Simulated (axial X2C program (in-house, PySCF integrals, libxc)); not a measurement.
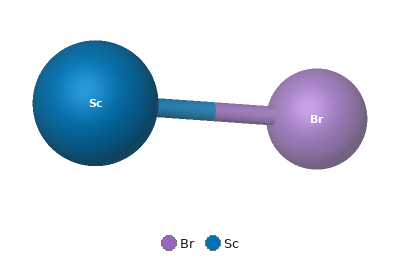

Figure 1. The molecule at the reference distance of 2.587 Å.

# Relativistic diatomic calculation, with input and output: BrSc⁻

System: BrSc⁻, single determinant with Ω = 3/2.
Method: PBE0, two-component X2C with atomic mean-field Coulomb and Gaunt terms, Br dyall-acv3z, Sc dyall-acv3z (cores contracted) (axial X2C program (in-house, PySCF integrals, libxc)).

Output:
```
two-component X2C + atomic mean field  PBE0
basis functions 258  fitting functions 1371  grid points 5807
iter        total energy     max residual
   1      -3366.704504438     5.60e+00
   2      -3367.901714945     4.26e+00
   3      -3368.807359962     2.36e-01
   4      -3369.111337116     3.31e-01
   5      -3369.139912631     1.37e-01
   6      -3369.145999150     4.05e-02
   7      -3369.147684984     1.30e-02
   8      -3369.148138346     1.03e-02
   9      -3369.148257207     5.83e-03
  10      -3369.148305596     3.59e-03
  11      -3369.148327483     3.59e-03
  12      -3369.148338545     1.91e-03
  13      -3369.148344062     4.48e-04
  14      -3369.148346013     7.05e-04
  15      -3369.148347781     7.11e-04
  16      -3369.148349424     7.61e-04
  17      -3369.148350820     6.15e-04
  18      -3369.148351633     4.75e-04
  19      -3369.148351974     1.74e-04
  20      -3369.148352138     2.06e-04
  21      -3369.148352228     9.98e-05
  22      -3369.148352257     5.09e-05
  23      -3369.148352267     2.45e-05
  24      -3369.148352273     3.06e-05
  25      -3369.148352275     1.11e-05
converged
one-electron -4977.88448997  Coulomb 1591.44657855  exact exchange -32.39943028  xc functional -99.50110786  nuclear repulsion 150.34605722  atomic mean-field constant -1.15595994
```

The points of the curve:

| R (Å) | E (hartree) | dipole (D; origin at the first atom, positive when the second is positive) | highest filled (eV) | lowest empty (eV) |
| --- | --- | --- | --- | --- |
| 2.432 | −3369.145554 | −10.92 | 0.22 | 1.66 |
| 2.509 | −3369.147827 | −10.81 | 0.15 | 1.67 |
| 2.587 | −3369.148352 | −10.67 | 0.10 | 1.68 |
| 2.678 | −3369.147397 | −10.48 | 0.04 | 1.68 |
| 2.768 | −3369.145281 | −10.26 | −0.03 | 1.69 |

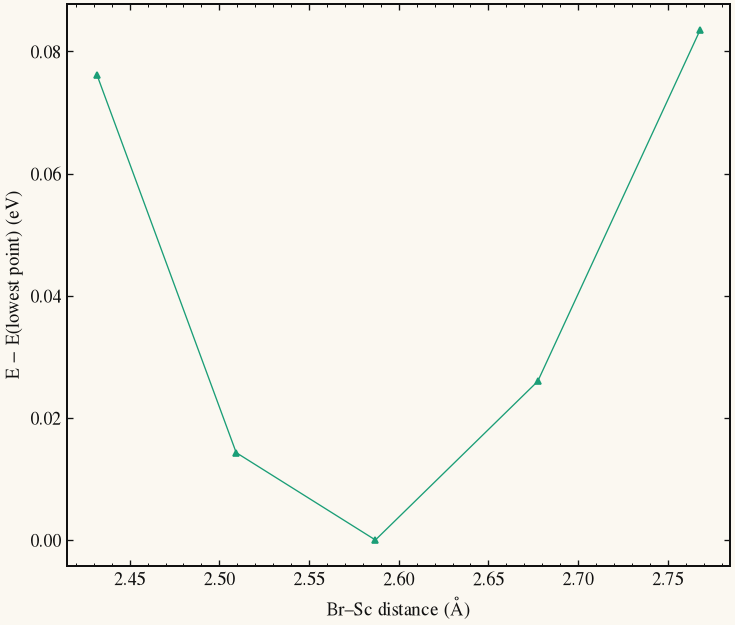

Figure 2. Energy at 5 bond lengths, for one set of occupations held fixed; the line joins the points. A polynomial of degree 3 through 5 points gives rₑ = 2.576 Å, ωₑ = 237.5 cm⁻¹ and Bₑ = 0.08867 cm⁻¹. The minimum lies 1.78 eV below Br⁻ + Sc, each computed as one determinant at the same level.

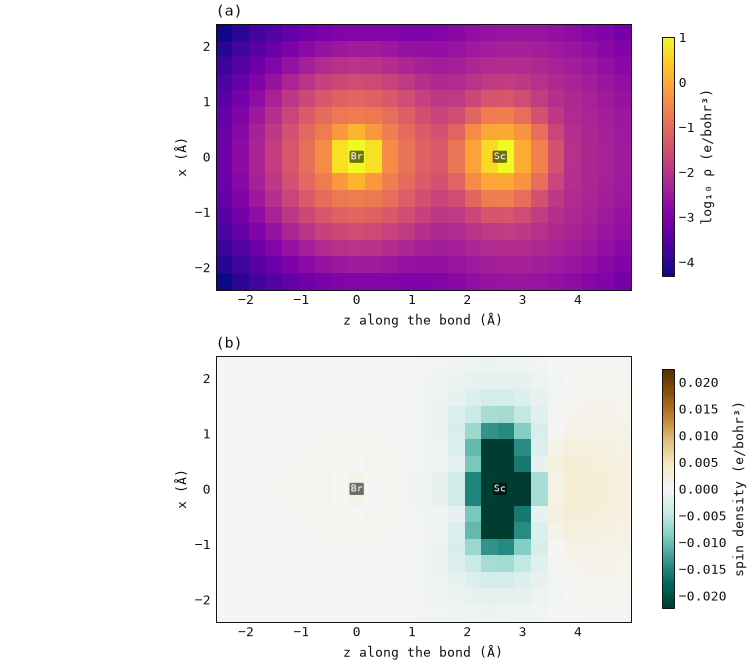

Figure 3. (a) electron density on a logarithmic scale; (b) spin density, in a plane that holds the axis, at 2.59 Å, on points 0.3 Å apart (one half computed, the other mirrored); the structure near the nuclei is finer than these points.

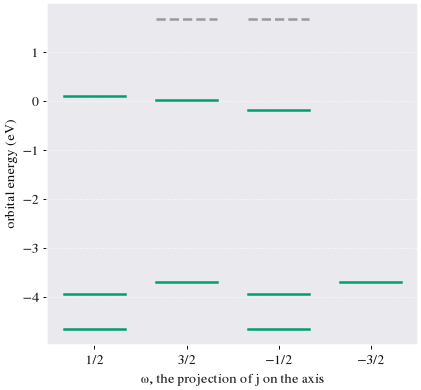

Figure 4. Orbital energies near the frontier at 2.59 Å, filled (solid) and empty (dashed). The highest filled spinor (1/2; 69 % Sc s, 21 % Sc p) lies at 0.10 eV, the lowest empty one (−1/2; 99 % Sc p) at 1.68 eV. A filled level above zero is held only by the finite basis .

The input:
```
{"zs": [35, 21], "q": -1, "bas": ["dyall-acv3z", "dyall-acv3z"], "levels": ["PBE0", "HF", "B3LYP"], "cc": true, "r0": 2.62, "thr": -1.0, "nmax": 90, "npts": 10, "nst": 2, "ntry": 6}
```

The line is the task of a batch: nuclear charges, charge, bases, the levels to run, a first guess of the distance and further settings. This report covers PBE0 with spin-orbit coupling. The log is that of the reference distance 2.587 Å.

Launched within a batch (the task file carries these settings):
```bash
python <driver script> task.json out
```

Results in brief:

```tsv
quantity	value
outcome	converged; a filled level lies above zero
bond length rₑ	2.576 Å
ωₑ	237.5 cm⁻¹
energy at the minimum	−3369.14837 hartree
depth below the fragments	1.78 eV
hardware	1 thread of Arm Neoverse V1, 24 GiB of memory available, shared host
wall time	20 s
peak memory	0.82 GiB
```

Notes:

The highest filled level (PBE0, up to 0.22 eV) lies above zero. That is common for anions, where the functional's self-interaction leaves the outer electrons unbound; only the finite basis holds them, so such levels depend on it. Limits: 5 of the 10 points asked for were kept.
